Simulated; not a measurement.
# NbSb4Pt: one candidate structure

Where does NbSb4Pt go from the start given, HoCdCu4 type (F-43m, No. 216)?

Method: DFT PBE, scalar-relativistic, plane waves, PAW.

1 further run of the same task is left out (it didn't finish).

## (1) The structure to begin with

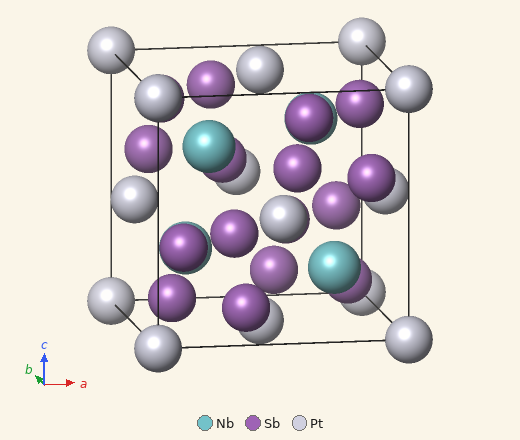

Start, viewed slightly off an axis; niobium teal, antimony purple, platinum light grey. Atoms on the faces are drawn again on the opposite ones. The cell drawn here is the conventional one.

Structure file:

```cif
data_structure
_symmetry_space_group_name_H-M 'F-43m'
_symmetry_Int_Tables_number 216
_cell_length_a 8.1046
_cell_length_b 8.1046
_cell_length_c 8.1046
_cell_angle_alpha 90.000
_cell_angle_beta 90.000
_cell_angle_gamma 90.000
_cell_volume 532.34
loop_
_atom_site_label
_atom_site_type_symbol
_atom_site_symmetry_multiplicity
_atom_site_Wyckoff_symbol
_atom_site_fract_x
_atom_site_fract_y
_atom_site_fract_z
_atom_site_occupancy
Nb1 Nb 4 d 0.25000 0.25000 0.75000 1
Sb1 Sb 16 e 0.37423 0.12577 0.12577 1
Pt1 Pt 4 a 0.00000 0.00000 0.00000 1
```

## (2) Probe: one point at the start

File input.yaml:

```yaml
crystal:
  lattice:
    - [0.0, 4.0522914243, 4.0522914243]
    - [4.0522914243, 0.0, 4.0522914243]
    - [4.0522914243, 4.0522914243, 0.0]
  atoms:
    - { symbol: Nb, position: [0.25, 0.25, 0.25] }
    - { symbol: Sb, position: [0.62577, 0.12269, 0.62577] }
    - { symbol: Sb, position: [0.62577, 0.62577, 0.12269] }
    - { symbol: Sb, position: [0.62577, 0.62577, 0.62577] }
    - { symbol: Sb, position: [0.12269, 0.62577, 0.62577] }
    - { symbol: Pt, position: [0.0, 0.0, 0.0] }
basis:
  ecutwfc: 420
kpoints:
  mp_grid: { grid: [4, 4, 4] }
hamiltonian:
  xc: pbe
scf:
  occupations: { method: gaussian, width: 0.1 }
  lower_state_search: "off"
output:
  forces: true
  stress: true
  eigenvalues: true
```

Launch:

```bash
$ dft run input.yaml --threads 1 --pin off --max-ram 2560MiB --backend cpu --events-out ev --progress --plain --runs-dir out
```

The program printed, shortened:

```text
Warning: RAYON_NUM_THREADS=1 ignored (pool sized by the plan → 1); use --threads N
[...]
Pseudopotentials: kind: paw
Pseudopotential: Nb, paw, valence charge 13, recommended cutoff 420 eV (normal), Nb.paw
Pseudopotential: Sb, paw, valence charge 15, recommended cutoff 420 eV (normal), Sb.paw
Pseudopotential: Pt, paw, valence charge 18, recommended cutoff 420 eV (normal), Pt.paw
Functional definition: PBE
[...]
Crystal: 6 atoms, lattice volume = 133.086 Å³
Basis set: ecut = 420 eV, 2637 PW (Γ), exchange–correlation on 80×80×80 points (8 copies of the dense FFT grid, shifted against one another)
Bands: 55, of which v1, the nominal top of the filled ones, is band 46 counted from 1 (45 counted from 0)
[...]
SCF converged after 7 iterations
Free energy (F): -43007.574011 eV
[...]
E sigma→0 (E₀):  -43007.554297 eV
Entropy (-TS):   -0.039427 eV (-6.571 meV/atom)
Fermi energy:    14.879057 eV
[...]
--- Forces (eV/Å), atoms counted from 1 ---
  atom   1  Nb    -0.00000000     0.00000000     0.00000000
  atom   2  Sb     0.28497446    -0.28497446     0.28497446
  atom   3  Sb     0.28497446     0.28497446    -0.28497446
  atom   4  Sb    -0.28497446    -0.28497446    -0.28497446
  atom   5  Sb    -0.28497446     0.28497446     0.28497446
  atom   6  Pt     0.00000000    -0.00000000    -0.00000000
[...]
--- Stress (GPa, compression-positive) ---
       10.536739       0.000000       0.000000
       -0.000000      10.536739       0.000000
        0.000000       0.000000      10.536739
  P = ⅓ Tr σ = 10.5367 GPa (105.367 kbar)
--- Band table (eV; the first three rows and the last of 8) ---
[...]
```

It took 4.1 s on 1 thread of Arm Neoverse V2, shared host; peak memory 0.37 GiB.

Read-out: pressure 10.5 GPa, largest force 0.49 eV/Å, gap on this mesh none (metal). Stress or forces are large, so a loose relaxation on a coarse mesh comes first.

(Continued in part 2 of 3.)
